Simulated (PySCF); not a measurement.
```xyz
17
charge 0, multiplicity 1
C     2.4450   -0.3147   -0.7487
C     1.4325    0.3351   -0.1333
C     0.5164   -0.3524    0.8323
N    -0.8807   -0.2136    0.4551
C    -1.1359   -0.7401   -0.8536
Si   -1.6974    1.2903    0.7530
H     2.8443   -1.2079   -0.3333
H     3.1279    0.3260   -1.4183
H     1.0239    1.3167   -0.4311
H     0.7211    0.1218    1.7931
H     0.7822   -1.4048    0.9535
H    -2.1687   -0.4449   -1.2125
H    -0.9813   -1.8119   -1.0262
H    -0.4847   -0.2386   -1.5383
H    -2.9950    1.1383    0.1003
H    -0.9349    2.5766    0.3536
H    -2.0977    1.2291    2.2372
```

Geometry: a frame of a GFN2-xTB molecular-dynamics simulation, not a minimum.

Describe the molecule in this file.

It has 17 atoms: 4 carbon, 11 hydrogen, 1 nitrogen and 1 silicon (C₄H₁₁NSi). As SMILES it reads `C=CCN(C)[SiH3]`. It has no ring. Among its groups: alkene, Si–H bond, Si–N bond. Coordination, clear cases only: 1 C trigonal planar; 2 C tetrahedral; 1 Si tetrahedral.

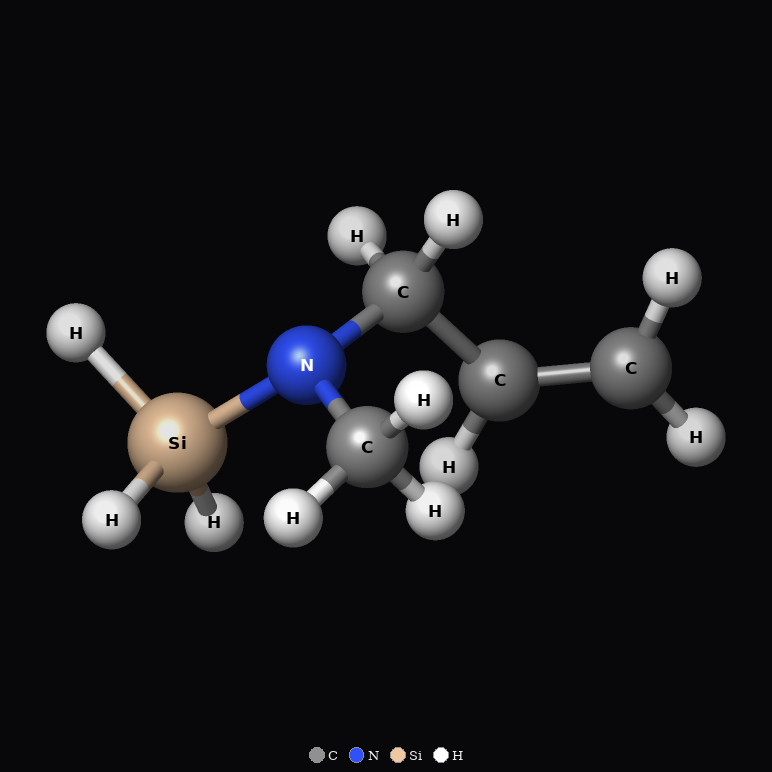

Timing: the PBE0/pcSseg-1 NMR shielding run behind this (17 atoms in its input) took 50 s of wall time on one thread (processor not recorded).
